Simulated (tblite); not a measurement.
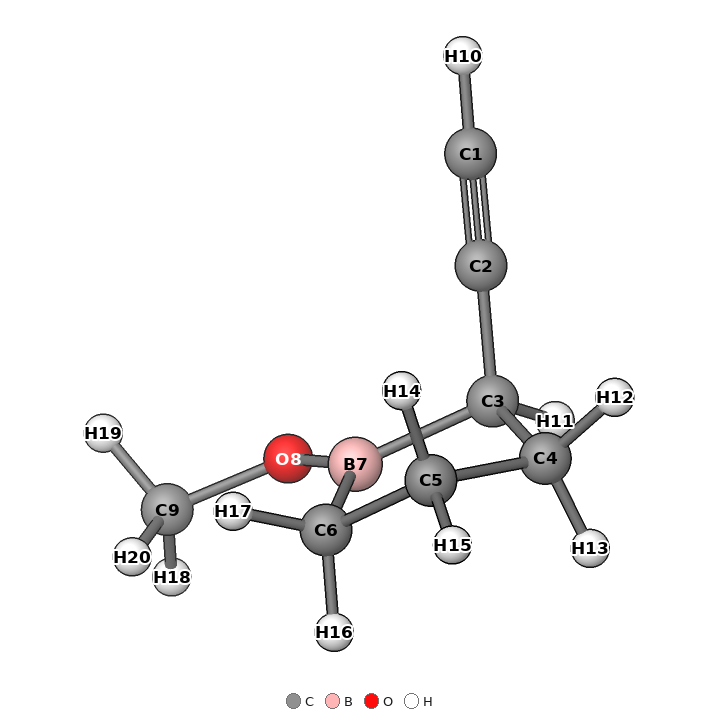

The atoms are numbered. Computed geometry: GFN2-xTB optimisation. A GFN2-xTB frequency run at this geometry shows a minimum.

Estimate the angles C2–C3–C4, C3–C4–C5, C3–C4–H12, C3–B7–O8, C4–C3–B7, C4–C5–H14, C5–C6–B7, C5–C6–H16, C6–C5–H14, C6–B7–O8, B7–C6–H16, O8–C9–H20.

| angle | degrees |
| --- | --- |
| C2–C3–C4 | 110.9 |
| C3–C4–C5 | 105.7 |
| C3–C4–H12 | 112.2 |
| C3–B7–O8 | 122.1 |
| C4–C3–B7 | 103.2 |
| C4–C5–H14 | 109.0 |
| C5–C6–B7 | 103.7 |
| C5–C6–H16 | 109.6 |
| C6–C5–H14 | 109.2 |
| C6–B7–O8 | 130.9 |
| B7–C6–H16 | 110.0 |
| O8–C9–H20 | 112.0 |

Timing: the GFN2-xTB harmonic vibrations run behind this (20 atoms in its input) took 1.2 s on one thread of Arm Neoverse N1, with a peak memory of 0.18 GiB. The host was shared with other jobs, which can slow a run.
